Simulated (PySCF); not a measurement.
# Run report: C2HF2O2 (charge −1), frequency calculation

System: C2HF2O2, charge −1, SMILES O=C([O-])C(F)F.
Method: B3LYP/pcSseg-1 displacements along normal modes, gas phase (PySCF 2.14.0).

The input sets isotopic masses.

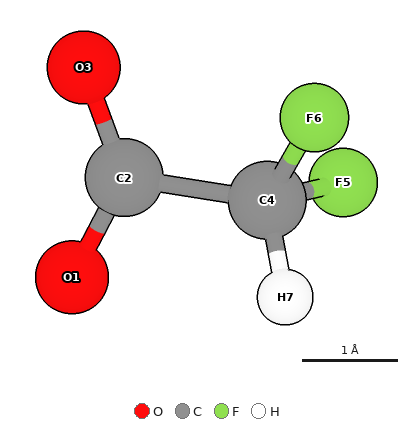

**Figure 1.** The input geometry (ball-and-stick view, seen at a tilt; atoms are numbered from 1 in the order of the input).

Input
```
{"job": {"xc": "B3LYP", "basis": "pcSseg-1", "grid": 2, "temperatures": [298.15, 300], "kind": "vib", "mass_numbers": [18, 12, 16, 12, 19, 19, 2]}, "charge": -1, "multiplicity": 1}
O      1.388503     0.526916    -1.124113
C      0.956355    -0.049917    -0.100443
O      1.526494    -0.708733     0.786609
C     -0.595376     0.102022     0.033420
F     -1.243610    -0.927462    -0.642888
F     -1.056637     0.035076     1.335805
H     -0.962395     1.041715    -0.396699
```

The first line tells a small driver script what to run in PySCF; the rest is the geometry in Å.

Run on 1 CPU thread, shared host.

Launch command:
```bash
OMP_NUM_THREADS=1 python <driver script> task.json out
```

The program's output
```
mode    cm-1    km/mol   phi_rrr   E(+)/cm-1  E(-)/cm-1
  1     28.55     0.54      24.4      13.16      11.48
  2    239.29     3.88      15.0      43.71      42.64
  3    282.98     4.10     -14.3      50.53      51.53
  4    398.03     0.82      22.4      72.49      70.83
  5    544.76     2.83      73.4     100.80      95.45
  6    672.53    40.38       1.6     121.10     121.00
  7    786.78    67.75      24.9     142.53     140.81
  8    853.55    12.31      47.3     155.41     151.94
  9    937.23    71.79      26.6     169.79     167.82
 10    985.43    37.92    -106.3     173.64     181.21
 11   1079.22   163.24       3.4     194.69     194.42
 12   1148.40   161.05      46.3     208.47     205.09
 13   1353.77   115.63     -76.9     240.97     246.44
 14   1743.14   457.99    -136.4     309.56     319.36
 15   2246.19    72.22   -1258.4     362.28     452.61
```

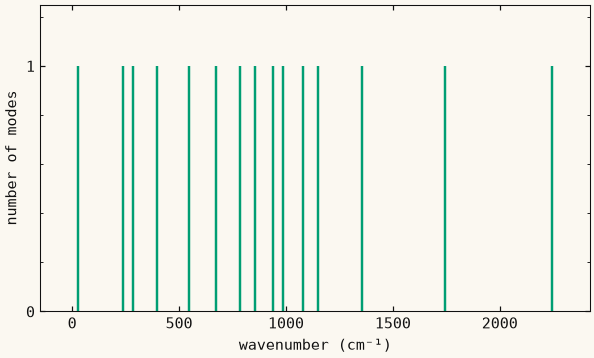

**Figure 2.** Harmonic vibrational wavenumbers from the force constants; neighbouring modes closer than 10 cm⁻¹ are counted in one stick. 15 modes from 29 to 2246 cm⁻¹, none imaginary.

Summary

```json
{"quantity": "outcome", "value": "converged"}
{"quantity": "wavenumbers, lowest and highest", "value": "29 and 2246 cm⁻¹"}
{"quantity": "wall time", "value": "3.8 min"}
{"quantity": "peak memory", "value": "0.57 GiB"}
```

Hardware used: one thread of Intel Xeon Platinum 8488C. The machine was shared with other jobs.
